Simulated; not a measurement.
# Ba on Al(111): change of the work function, part 2 of 6

How does Ba on the bridge site change the work function of Al(111) as the layer fills?

Plane-wave DFT, RPBE, built-in PAW (the session's first sound run).

So far, work function, upper face (eV): step 2 (the clean slab) 3.97.

### Step 3. The covered slab, k-mesh 3×3×1, coverage 0.0625 ML

System of this step: Ba/Al(111). The cell holds 65 atoms: 64 Al and 1 Ba. Its edges and angles: a = 11.455 Å, b = 11.455 Å, c = 28.242 Å, α = 90.0°, β = 90.0°, γ = 60.0°. Vacuum lies along c.

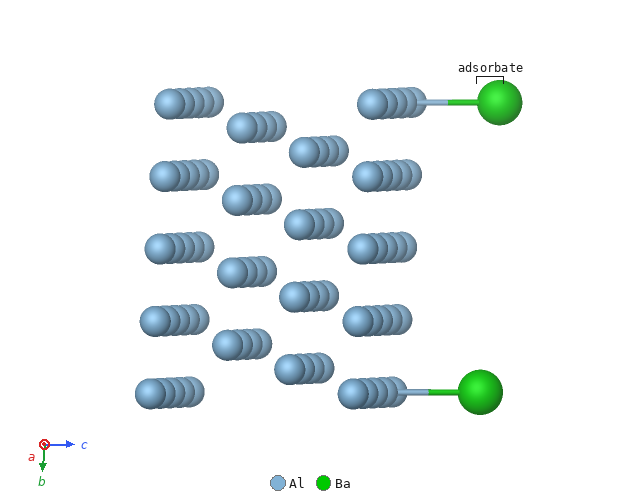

The cell of this step (aluminium light blue, barium green). Bonds to atoms that aren't drawn are left out. Some periodic images of atoms are drawn too.

The clean slab as it ended is repeated in the plane and the adsorbate is set on one face; the cell's size fixes the coverage, and the k-mesh shrinks with it to keep the sampling density about even. Adsorbate and upper layers relax, since the dipole depends on the height.

The input, input.yaml:

```yaml
crystal:
  lattice:
    - [11.4551298553, 0.0, 0.0]
    - [5.7275649276, 9.9204334583, 0.0]
    - [0.0, 0.0, 28.2418316933]
  atoms:
    - { symbol: Al, position: [0.0, 0.0, 0.318676214] }
    - { symbol: Al, position: [0.0833333333, 0.0833333333, 0.401470723] }
    - { symbol: Al, position: [0.1666666667, 0.1666666667, 0.4834944578] }
    - { symbol: Al, position: [0.0, 0.0, 0.5671542797] }
    - { symbol: Al, position: [0.0, 0.25, 0.318676214] }
    - { symbol: Al, position: [0.0833333333, 0.3333333333, 0.401470723] }
    - { symbol: Al, position: [0.1666666667, 0.4166666667, 0.4834944578] }
    - { symbol: Al, position: [0.0, 0.25, 0.5671542797] }
    - { symbol: Al, position: [0.0, 0.5, 0.318676214] }
    - { symbol: Al, position: [0.0833333333, 0.5833333333, 0.401470723] }
    - { symbol: Al, position: [0.1666666667, 0.6666666667, 0.4834944578] }
    - { symbol: Al, position: [0.0, 0.5, 0.5671542797] }
    - { symbol: Al, position: [0.0, 0.75, 0.318676214] }
    - { symbol: Al, position: [0.0833333333, 0.8333333333, 0.401470723] }
    - { symbol: Al, position: [0.1666666667, 0.9166666667, 0.4834944578] }
    - { symbol: Al, position: [0.0, 0.75, 0.5671542797] }
    - { symbol: Al, position: [0.25, 0.0, 0.318676214] }
    - { symbol: Al, position: [0.3333333333, 0.0833333333, 0.401470723] }
    - { symbol: Al, position: [0.4166666667, 0.1666666667, 0.4834944578] }
    - { symbol: Al, position: [0.25, 0.0, 0.5671542797] }
    - { symbol: Al, position: [0.25, 0.25, 0.318676214] }
    - { symbol: Al, position: [0.3333333333, 0.3333333333, 0.401470723] }
    - { symbol: Al, position: [0.4166666667, 0.4166666667, 0.4834944578] }
    - { symbol: Al, position: [0.25, 0.25, 0.5671542797] }
    - { symbol: Al, position: [0.25, 0.5, 0.318676214] }
    - { symbol: Al, position: [0.3333333333, 0.5833333333, 0.401470723] }
    - { symbol: Al, position: [0.4166666667, 0.6666666667, 0.4834944578] }
    - { symbol: Al, position: [0.25, 0.5, 0.5671542797] }
    - { symbol: Al, position: [0.25, 0.75, 0.318676214] }
    - { symbol: Al, position: [0.3333333333, 0.8333333333, 0.401470723] }
    - { symbol: Al, position: [0.4166666667, 0.9166666667, 0.4834944578] }
    - { symbol: Al, position: [0.25, 0.75, 0.5671542797] }
    - { symbol: Al, position: [0.5, 0.0, 0.318676214] }
    - { symbol: Al, position: [0.5833333333, 0.0833333333, 0.401470723] }
    - { symbol: Al, position: [0.6666666667, 0.1666666667, 0.4834944578] }
    - { symbol: Al, position: [0.5, 0.0, 0.5671542797] }
    - { symbol: Al, position: [0.5, 0.25, 0.318676214] }
    - { symbol: Al, position: [0.5833333333, 0.3333333333, 0.401470723] }
    - { symbol: Al, position: [0.6666666667, 0.4166666667, 0.4834944578] }
    - { symbol: Al, position: [0.5, 0.25, 0.5671542797] }
    - { symbol: Al, position: [0.5, 0.5, 0.318676214] }
    - { symbol: Al, position: [0.5833333333, 0.5833333333, 0.401470723] }
    - { symbol: Al, position: [0.6666666667, 0.6666666667, 0.4834944578] }
    - { symbol: Al, position: [0.5, 0.5, 0.5671542797] }
    - { symbol: Al, position: [0.5, 0.75, 0.318676214] }
    - { symbol: Al, position: [0.5833333333, 0.8333333333, 0.401470723] }
    - { symbol: Al, position: [0.6666666667, 0.9166666667, 0.4834944578] }
    - { symbol: Al, position: [0.5, 0.75, 0.5671542797] }
    - { symbol: Al, position: [0.75, 0.0, 0.318676214] }
    - { symbol: Al, position: [0.8333333333, 0.0833333333, 0.401470723] }
    - { symbol: Al, position: [0.9166666667, 0.1666666667, 0.4834944578] }
    - { symbol: Al, position: [0.75, 0.0, 0.5671542797] }
    - { symbol: Al, position: [0.75, 0.25, 0.318676214] }
    - { symbol: Al, position: [0.8333333333, 0.3333333333, 0.401470723] }
    - { symbol: Al, position: [0.9166666667, 0.4166666667, 0.4834944578] }
    - { symbol: Al, position: [0.75, 0.25, 0.5671542797] }
    - { symbol: Al, position: [0.75, 0.5, 0.318676214] }
    - { symbol: Al, position: [0.8333333333, 0.5833333333, 0.401470723] }
    - { symbol: Al, position: [0.9166666667, 0.6666666667, 0.4834944578] }
    - { symbol: Al, position: [0.75, 0.5, 0.5671542797] }
    - { symbol: Al, position: [0.75, 0.75, 0.318676214] }
    - { symbol: Al, position: [0.8333333333, 0.8333333333, 0.401470723] }
    - { symbol: Al, position: [0.9166666667, 0.9166666667, 0.4834944578] }
    - { symbol: Al, position: [0.75, 0.75, 0.5671542797] }
    - { symbol: Ba, position: [0.125, 0.0, 0.681323786] }
kpoints:
  mp_grid: { grid: [3, 3, 1] }
hamiltonian:
  xc: rpbe
scf:
  occupations: { method: fermi_dirac, width: 0.1 }
  convergence: { dr2_threshold: 1.0e-08 }
efield:
  axis: 3
  dipole_correction: true
  ramp_position: 0.97
  ramp_width: 0.06
relax:
  f_tol: 0.02
  max_steps: 60
  constraints:
    - { sites: [0, 1, 4, 5, 8, 9, 12, 13, 16, 17, 20, 21, 24, 25, 28, 29, 32, 33, 36, 37, 40, 41, 44, 45, 48, 49, 52, 53, 56, 57, 60, 61] }
output:
  bader: true
  write_potential: true
  write_density: true
  volumetric_format: npy
```

Command:

```sh
$ dft run input.yaml --threads 4 --pin off --max-ram 6144MiB --backend cpu --events-out ev --progress --plain --runs-dir out
```

Numbers of over 12 decimals in the logs are rounded to 6 here.

Log:

```text
[...]
Crystal: 65 atoms, lattice volume = 3209.398 Å³
Basis set: ecut = 420 eV, 62729 PW (Γ), exchange–correlation on 160×160×384 points (8 copies of the dense FFT grid, shifted against one another)
Bands: 166, of which v1, the nominal top of the filled ones, is band 101 counted from 1 (100 counted from 0)
Symmetry: 2 space group operations
[...]
k-points: 4 of 9 (time reversal used)
[...]
SCF iter   1: F=—  HF=-40537.442170 eV  |F-HF|=—  |Δ(HF+E_count)|=         —  Δρ=1.59e-3  dr2=3.79e-1  ethr=1.77e-3  p=0.954 e·Å  D=5.38e-2 V/Å  ΔV_dip=-1.52 eV  dr2_dipole=5.28e-5  V_vac-E_F(+/−)=2.33/3.85 eV  ⟨swp⟩=20.5  Hψ=6701  notcnv=0  defer=12
[...]
SCF iter   9: F=-40537.408462 eV  HF=-40537.408462 eV  |F-HF|=3.03e-9  |Δ(HF+E_count)|=   2.80e-8  Δρ=1.94e-7  dr2=3.53e-9  ethr=4.95e-12  p=1.076 e·Å  D=6.07e-2 V/Å  ΔV_dip=-1.71 eV  dr2_dipole=7.16e-12  V_vac-E_F(+/−)=2.27/3.98 eV  ⟨swp⟩=11.5  Hψ=4784  notcnv=0
SCF 1 converged in 9 iterations: F = -40537.408462 eV  dr2 = 3.53e-9
[...]
relax step   1: F+E_penalty+E_count = -40537.40846205 eV  Δ(F+E_penalty+E_count) = +0.000e0 eV  max|allowed force component| = 1.111e0 eV/Å  Δτ_max = 0.0000 Å  (9 SCF iters, accepted)
[...]
SCF iter   1: F=—  HF=-40537.614311 eV  |F-HF|=—  |Δ(HF+E_count)|=         —  Δρ=9.28e-4  dr2=1.49e-1  ethr=2.34e-5  p=1.076 e·Å  D=6.07e-2 V/Å  ΔV_dip=-1.71 eV  dr2_dipole=3.78e-2  V_vac-E_F(+/−)=2.28/3.99 eV  ⟨swp⟩=2.0  Hψ=2973  notcnv=0  defer=6
[...]
eigensolver tolerance schedule calibrated: the retry pair's looser diagonalisation under-reported the residual by θ = 0.68 (0.32/decade); ethr = c·dr2/N_el runs at the constant in force after the calibration composes with the one it found (an armed cap, an earlier calibration), c = 9.7e-3
[...]
SCF iter   2: F=—  HF=-40537.607102 eV  |F-HF|=—  |Δ(HF+E_count)|=   7.21e-3  Δρ=2.97e-4  dr2=1.44e-2  ethr=7.13e-6  p=1.058 e·Å  D=5.96e-2 V/Å  ΔV_dip=-1.68 eV  dr2_dipole=3.56e-3  V_vac-E_F(+/−)=2.30/3.99 eV  ⟨swp⟩=3.0  Hψ=1750  notcnv=0  defer=6
[...]
SCF iter   8: F=-40537.606700 eV  HF=-40537.606700 eV  |F-HF|=4.29e-9  |Δ(HF+E_count)|=   1.07e-7  Δρ=2.85e-7  dr2=5.83e-9  ethr=1.00e-12  p=1.082 e·Å  D=6.10e-2 V/Å  ΔV_dip=-1.72 eV  dr2_dipole=9.82e-10  V_vac-E_F(+/−)=2.27/3.99 eV  ⟨swp⟩=11.2  Hψ=4451  notcnv=0
SCF 2 converged in 8 iterations: F = -40537.606700 eV  dr2 = 5.83e-9
relax step   2: F+E_penalty+E_count = -40537.60670042 eV  Δ(F+E_penalty+E_count) = -1.982e-1 eV  max|allowed force component| = 8.494e-1 eV/Å  Δτ_max = 0.1951 Å  (8 SCF iters, accepted)
SCF iter   1: F=—  HF=-40537.748668 eV  |F-HF|=—  |Δ(HF+E_count)|=         —  Δρ=1.00e-3  dr2=1.31e-1  ethr=6.64e-4  p=1.082 e·Å  D=6.10e-2 V/Å  ΔV_dip=-1.72 eV  dr2_dipole=1.72e-2  V_vac-E_F(+/−)=2.28/4.00 eV  ⟨swp⟩=6.2  Hψ=2374  notcnv=0  defer=17
[...]
SCF iter   9: F=-40537.730338 eV  HF=-40537.730338 eV  |F-HF|=2.28e-9  |Δ(HF+E_count)|=   3.23e-8  Δρ=1.30e-7  dr2=1.35e-9  ethr=4.95e-12  p=1.044 e·Å  D=5.89e-2 V/Å  ΔV_dip=-1.66 eV  dr2_dipole=4.10e-11  V_vac-E_F(+/−)=2.33/4.00 eV  ⟨swp⟩=10.8  Hψ=4289  notcnv=0
SCF 3 converged in 9 iterations: F = -40537.730338 eV  dr2 = 1.35e-9
[...]
relax step   3: F+E_penalty+E_count = -40537.73033771 eV  Δ(F+E_penalty+E_count) = -1.236e-1 eV  max|allowed force component| = 1.676e-1 eV/Å  Δτ_max = 0.1949 Å  (9 SCF iters, accepted)
[...]
relax step   4: F+E_penalty+E_count = -40537.76064106 eV  Δ(F+E_penalty+E_count) = -3.030e-2 eV  max|allowed force component| = 1.659e-1 eV/Å  Δτ_max = 0.1816 Å  (9 SCF iters, accepted)
[...]
relax step   5: F+E_penalty+E_count = -40537.76845721 eV  Δ(F+E_penalty+E_count) = -7.816e-3 eV  max|allowed force component| = 4.843e-2 eV/Å  Δτ_max = 0.1484 Å  (8 SCF iters, accepted)
SCF iter   1: F=—  HF=-40537.769993 eV  |F-HF|=—  |Δ(HF+E_count)|=         —  Δρ=3.13e-4  dr2=9.44e-3  ethr=5.15e-5  p=1.009 e·Å  D=5.69e-2 V/Å  ΔV_dip=-1.61 eV  dr2_dipole=4.23e-4  V_vac-E_F(+/−)=2.39/4.00 eV  ⟨swp⟩=4.0  Hψ=1758  notcnv=0  defer=17
[...]
SCF iter   8: F=-40537.770254 eV  HF=-40537.770254 eV  |F-HF|=4.62e-9  |Δ(HF+E_count)|=   1.43e-8  Δρ=1.66e-7  dr2=2.65e-9  ethr=4.95e-12  p=1.007 e·Å  D=5.68e-2 V/Å  ΔV_dip=-1.60 eV  dr2_dipole=1.08e-10  V_vac-E_F(+/−)=2.40/4.00 eV  ⟨swp⟩=10.2  Hψ=4408  notcnv=0
SCF 6 converged in 8 iterations: F = -40537.770254 eV  dr2 = 2.65e-9
relax step   6: F+E_penalty+E_count = -40537.77025370 eV  Δ(F+E_penalty+E_count) = -1.796e-3 eV  max|allowed force component| = 1.688e-2 eV/Å  Δτ_max = 0.0679 Å  (8 SCF iters, accepted)
NSCF: frozen V_eff on 4 k-points
the search or the solves at the SCF's close seem to have found levels that the self-consistency loop had missed (the run counts 1). By its estimate they hold under 1e-12 electrons; where the run keeps them, the occupations were computed again with them
SCF converged after 8 iterations
Free energy (F): -40537.770254 eV
[...]
Internal energy: -40536.793165 eV  (E = F + TS)
E sigma→0 (E₀):  -40537.281709 eV
Entropy (-TS):   -0.977089 eV (-15.032 meV/atom)
Fermi energy:    0.719814 eV
Dipole field:    D = 0.056784 V/Å  (p = 1.007135 e·Å, saw-weighted, corrected)
Work function:   Φ+ = 2.3972 eV   Φ− = 4.0009 eV
[...]
--- Forces (eV/Å), atoms counted from 1 ---
  atom   1  Al     0.01765635    -0.00468092    -0.10705890
  atom   2  Al    -0.00000000     0.01161173     0.05982244
  atom   3  Al     0.00020698     0.00166898    -0.00083148
  atom   4  Al     0.00400248     0.00022179    -0.00234402
  atom   5  Al     0.00000000    -0.01024855    -0.08747108
  atom   6  Al    -0.01089046     0.01986066     0.07836791
  atom   7  Al    -0.00010372     0.00151681    -0.00077007
  atom   8  Al     0.00000000    -0.01688230     0.01120586
  atom   9  Al     0.00883516    -0.00010680    -0.07783177
  atom  10  Al     0.01289950    -0.00407739     0.09863032
  atom  11  Al    -0.00159240    -0.00031022     0.00079253
  atom  12  Al     0.00100712    -0.00476030     0.00084030
  atom  13  Al     0.00048129     0.00197831    -0.07443325
  atom  14  Al    -0.01047679    -0.02066742     0.06359188
  atom  15  Al     0.00000000    -0.00157020    -0.00386301
  atom  16  Al     0.00552436     0.00796064     0.00321542
  atom  17  Al    -0.01765635    -0.00468092    -0.10705890
  atom  18  Al    -0.01170375     0.00813000     0.10239736
  atom  19  Al    -0.00005816    -0.00054794    -0.00012550
  atom  20  Al    -0.00400248     0.00022179    -0.00234402
  atom  21  Al    -0.00433987     0.00845393    -0.07364770
  atom  22  Al    -0.00784596     0.01448816     0.07009701
  atom  23  Al     0.00000000    -0.00065429    -0.00039207
  atom  24  Al    -0.00262336    -0.00235078    -0.00048103
  atom  25  Al    -0.00959448    -0.01206350    -0.07984539
  atom  26  Al    -0.00000000     0.01791730     0.12170608
  atom  27  Al     0.00159240    -0.00031022     0.00079253
  atom  28  Al     0.00012130    -0.00190426    -0.00061796
  atom  29  Al    -0.00000000     0.02390604    -0.09982305
  atom  30  Al     0.01047679    -0.02066742     0.06359188
  atom  31  Al     0.00218213    -0.00218866     0.00142217
  atom  32  Al    -0.00000000     0.01091012     0.00203492
  atom  33  Al     0.01004643    -0.00320562    -0.07455065
  atom  34  Al     0.00000000    -0.00099090     0.06912761
  atom  35  Al     0.00005816    -0.00054794    -0.00012550
  atom  36  Al    -0.00589683     0.00036450     0.00186350
  atom  37  Al    -0.00000000     0.00477467    -0.06464519
  atom  38  Al     0.00784596     0.01448816     0.07009701
  atom  39  Al     0.00010372     0.00151681    -0.00077007
  atom  40  Al     0.00000000    -0.00005201    -0.00103206
[...]
atom  54  Al     0.01089046     0.01986066     0.07836791
  atom  55  Al    -0.00000000     0.00939605    -0.00848060
  atom  56  Al     0.00262336    -0.00235078    -0.00048103
  atom  57  Al    -0.00883516    -0.00010680    -0.07783177
  atom  58  Al     0.00000000    -0.02684201     0.11137916
  atom  59  Al    -0.00150902    -0.00161999    -0.00143648
  atom  60  Al    -0.00100712    -0.00476030     0.00084030
  atom  61  Al    -0.00000000     0.00257781    -0.06393674
  atom  62  Al    -0.01815091    -0.01605591     0.04828966
  atom  63  Al    -0.00218213    -0.00218866     0.00142217
  atom  64  Al    -0.00000000     0.00115661     0.00080767
  atom  65  Ba     0.00000000    -0.00391994     0.00331955
  max |Σ_I F_I| component: 2.20e-5 eV/Å
--- Band table (eV) ---
  k-point 0: bands = [... 97 lower, 0.7541, 0.7580, 0.7707, 0.9956, 1.0068, 1.0341, 1.0410, 1.0684, ... 61 higher]
  k-point 1: bands = [... 97 lower, 0.5042, 0.5173, 0.5578, 0.6764, 0.8225, 0.8428, 0.9611, 0.9638, ... 61 higher]
  k-point 2: bands = [... 97 lower, 0.5046, 0.5175, 0.5617, 0.6763, 0.8189, 0.8515, 0.9636, 0.9700, ... 61 higher]
  k-point 3: bands = [... 97 lower, 0.5073, 0.5323, 0.6143, 0.6216, 0.6353, 0.6572, 0.6698, 0.6825, ... 61 higher]
--- Relaxed structure (6 steps of the walk, 6 accepted, 0 SCFs on fresh bases) ---
  F+E_penalty+E_count = -40537.77025370 eV   max|allowed force component| = 1.688e-2 eV/Å
  atoms:
    - { symbol: Al, position: [0.0, 0.0, 0.318676] }
    - { symbol: Al, position: [0.08333333335, 0.0833333333, 0.401471] }
    - { symbol: Al, position: [0.165223, 0.169126, 0.483738] }
    - { symbol: Al, position: [-0.00603349, 0.000720028, 0.562566] }
    - { symbol: Al, position: [1.3877787807814457e-17, 0.25, 0.318676] }
    - { symbol: Al, position: [0.083333, 0.333333, 0.401471] }
    - { symbol: Al, position: [0.166624, 0.417041, 0.483816] }
    - { symbol: Al, position: [0.00131253, 0.247375, 0.571411] }
    - { symbol: Al, position: [2.7755575615628914e-17, 0.5, 0.318676] }
    - { symbol: Al, position: [0.083333, 0.583333, 0.401471] }
    - { symbol: Al, position: [0.166044, 0.667522, 0.484694] }
    - { symbol: Al, position: [0.000268347, 0.498857, 0.567957] }
    - { symbol: Al, position: [5.551115123125783e-17, 0.75, 0.318676] }
    - { symbol: Al, position: [0.083333, 0.8333333333, 0.401471] }
    - { symbol: Al, position: [0.167147, 0.915705, 0.482509] }
    - { symbol: Al, position: [-0.000789115, 0.748933, 0.569329] }
    - { symbol: Al, position: [0.25, 0, 0.318676] }
    - { symbol: Al, position: [0.333333, 0.083333, 0.401471] }
    - { symbol: Al, position: [0.416433, 0.166920, 0.483664] }
    - { symbol: Al, position: [0.255313, 0.000720028, 0.562566] }
    - { symbol: Al, position: [0.25, 0.25, 0.318676] }
    - { symbol: Al, position: [0.333333, 0.3333333333, 0.401471] }
    - { symbol: Al, position: [0.416280, 0.417440, 0.483592] }
    - { symbol: Al, position: [0.250325, 0.250666, 0.568336] }
    - { symbol: Al, position: [0.250000, 0.500000, 0.318676] }
    - { symbol: Al, position: [0.33333333335, 0.5833333333, 0.401471] }
    - { symbol: Al, position: [0.416433, 0.667522, 0.484694] }
    - { symbol: Al, position: [0.249893, 0.500295, 0.567808] }
    - { symbol: Al, position: [0.250000, 0.75, 0.318676] }
    - { symbol: Al, position: [0.333333, 0.8333333333, 0.401471] }
    - { symbol: Al, position: [0.419441, 0.914964, 0.483243] }
    - { symbol: Al, position: [0.250134, 0.749732, 0.569305] }
    - { symbol: Al, position: [0.5, 0, 0.318676] }
    - { symbol: Al, position: [0.583333, 0.083333, 0.401471] }
    - { symbol: Al, position: [0.666646, 0.166920, 0.483664] }
    - { symbol: Al, position: [0.501686, -0.00030495, 0.567751] }
    - { symbol: Al, position: [0.5, 0.250000, 0.318676] }
    - { symbol: Al, position: [0.58333333335, 0.333333, 0.401471] }
    - { symbol: Al, position: [0.666335, 0.417041, 0.483816] }
    - { symbol: Al, position: [0.499787, 0.250425, 0.567261] }
[...]
- { symbol: Al, position: [0.750000, 0.25, 0.318676] }
    - { symbol: Al, position: [0.833333, 0.333333, 0.401471] }
    - { symbol: Al, position: [0.917092, 0.415815, 0.484646] }
    - { symbol: Al, position: [0.749009, 0.250666, 0.568336] }
    - { symbol: Al, position: [0.75, 0.5, 0.318676] }
    - { symbol: Al, position: [0.833333, 0.583333, 0.401471] }
    - { symbol: Al, position: [0.916836, 0.666133, 0.484110] }
    - { symbol: Al, position: [0.750875, 0.498857, 0.567957] }
    - { symbol: Al, position: [0.75, 0.75, 0.318676] }
    - { symbol: Al, position: [0.833333, 0.833333, 0.401471] }
    - { symbol: Al, position: [0.915594, 0.914964, 0.483243] }
    - { symbol: Al, position: [0.750516, 0.748967, 0.567770] }
    - { symbol: Ba, position: [0.136650, -0.023300, 0.662949] }
--- Bader charges: 65 sites ---
  site symbol  charge [e]  shift [e]
     0     Al      0.0167     0.0000
     1     Al     -0.0202     0.0000
     2     Al     -0.0175     0.0000
     3     Al     -0.2065     0.0001
     4     Al      0.0182     0.0000
     5     Al     -0.0134     0.0000
     6     Al     -0.0272     0.0000
     7     Al     -0.0687     0.0000
     8     Al      0.0204     0.0000
     9     Al     -0.0248     0.0000
    10     Al     -0.0126     0.0000
    11     Al     -0.0071     0.0000
    12     Al      0.0225     0.0000
    13     Al     -0.0158     0.0000
    14     Al     -0.0133     0.0000
    15     Al     -0.0164     0.0000
    16     Al      0.0167     0.0000
    17     Al     -0.0215     0.0000
    18     Al     -0.0267     0.0000
    19     Al     -0.2065     0.0001
    20     Al      0.0234     0.0000
    21     Al     -0.0252     0.0000
    22     Al     -0.0260     0.0000
    23     Al     -0.0160     0.0000
    24     Al      0.0226     0.0000
    25     Al     -0.0212     0.0000
    26     Al     -0.0126     0.0000
    27     Al     -0.0022     0.0000
    28     Al      0.0176     0.0000
    29     Al     -0.0158     0.0000
    30     Al     -0.0059     0.0000
    31     Al     -0.1234     0.0000
    32     Al      0.0235     0.0000
    33     Al     -0.0286     0.0000
    34     Al     -0.0267     0.0000
    35     Al     -0.0129     0.0000
    36     Al      0.0273     0.0000
    37     Al     -0.0252     0.0000
    38     Al     -0.0272     0.0000
    39     Al      0.0020     0.0000
[...]
53     Al     -0.0134     0.0000
    54     Al     -0.0251     0.0000
    55     Al     -0.0160     0.0000
    56     Al      0.0204     0.0000
    57     Al     -0.0293     0.0000
    58     Al     -0.0349     0.0000
    59     Al     -0.0071     0.0000
    60     Al      0.0230     0.0000
    61     Al     -0.0176     0.0000
    62     Al     -0.0059     0.0000
    63     Al     -0.0053     0.0000
    64     Ba      1.0538     0.0000
  estimated error of the sums over rays = 3.5e-4 e
```

The job ended after 12 min (4 threads of Arm Neoverse V1, shared host; peak memory 4.1 GiB; 46 min of CPU time).

(Continued in part 3 of 6.)

[Logs are printed without paths, hosts, clocks, repeated set-up lines and the standing remarks that a program may print on its own settings, such as how far it seeks lower states.]

[Hosts, paths, dates, database ids (printed as entryN), source tags and the programs' standing remarks are cut or masked in the printed files.]

[Maps of the electrostatic potential energy from the program leave out the sawtooth potential of an applied field or a dipole correction, so their vacuum need not be flat; planar profiles and work functions include it.]
